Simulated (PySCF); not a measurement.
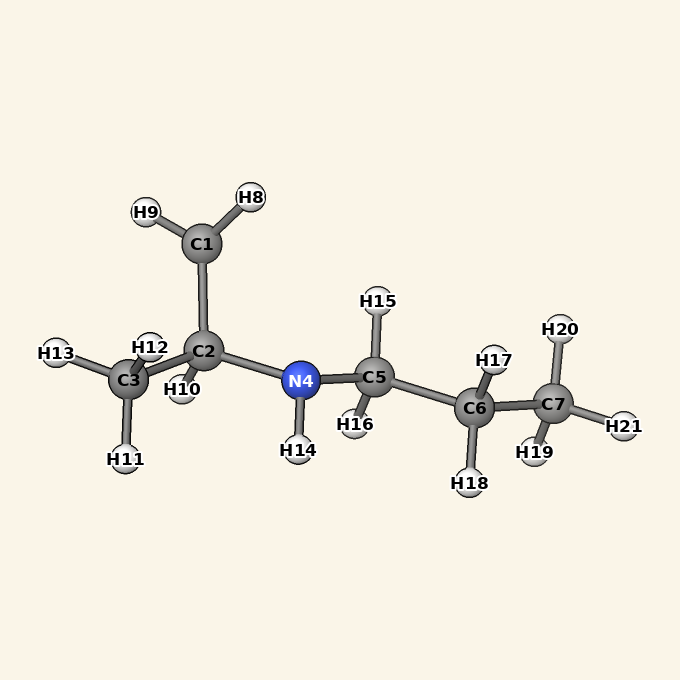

Charge 0, doublet. Computed geometry: GFN2-xTB optimisation. No frequency run is at hand to confirm it as a minimum. Method: UKS B3LYP, pcH-1 on C H N, non-relativistic (PySCF 2.14.0). Fermi-contact and spin-dipolar terms alone, no spin-orbit part.

Question. Which nucleus has the largest dipolar (anisotropic) hyperfine coupling?

Answer. 13C at C1: principal values −81.1, −80.6, 161.7 MHz.

List the isotropic and dipolar parts for the nuclei with the largest dipolar parts, one of each equivalent set.

```
atom  isotope  a_iso (MHz)   dipolar part (MHz)
  C1      13C         92.1  −81.1, −80.6, 161.7
  H9       1H        −62.5    −39.3, −0.2, 39.5
  H8       1H        −62.6     −39.4, 0.0, 39.4
  C3      13C         90.3     −5.7, −5.5, 11.2
 H10       1H         53.9      −5.5, −4.4, 9.9
 H15       1H          2.2      −5.9, −3.4, 9.3
 H13       1H         −0.6      −5.9, −2.4, 8.3
 H12       1H         −4.1      −5.5, −2.3, 7.8
```

Time and hardware: the PySCF run behind this (21 atoms in its input) took 86 s of wall time on one thread of Arm Neoverse V1, with a peak memory of 1 GiB. The host was shared, so the time is rough.
